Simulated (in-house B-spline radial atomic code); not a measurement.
The plutonium ion Pu¹²⁺; electrons: [Xe] 4f14 5d10 6s2 6p2 (high spin). Theory: non-relativistic BP86, spin-polarised, spherical fractional occupations, point nucleus, basis-set limit (computed with an in-house B-spline radial code).

```
Z = 94
electrons = 82.0
configuration = [Xe] 4f14 5d10 6s2 6p2
hamiltonian = nr
method = b88,p86
spin_polarised = True
```

The run was one of a batch (task.json lists them), launched with:
```bash
python run_scf.py task.json out
```

Wanted: the number of electrons inside radius r (solid) and the radial density 4πr²ρ (dashed).

The count levels off at 82 electrons. Half of them lie within 0.299 bohr, 90 % within 0.926 bohr and 99 % within 1.76 bohr. The radial density has minima at 0.020, 0.082 and 0.21 bohr, where the count stands at 1.9, 11.5 and 30.8; these part the shells that the density resolves.

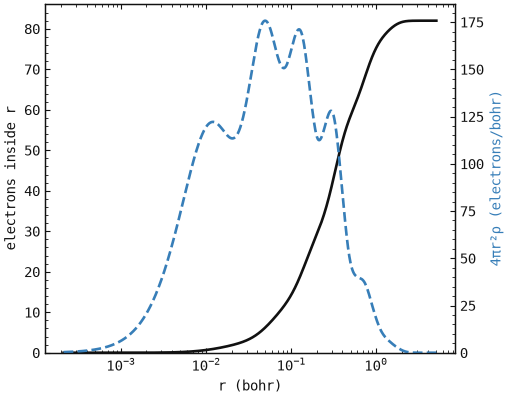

Cost: the run behind this took 0.22 s of wall time on one thread (processor not recorded).
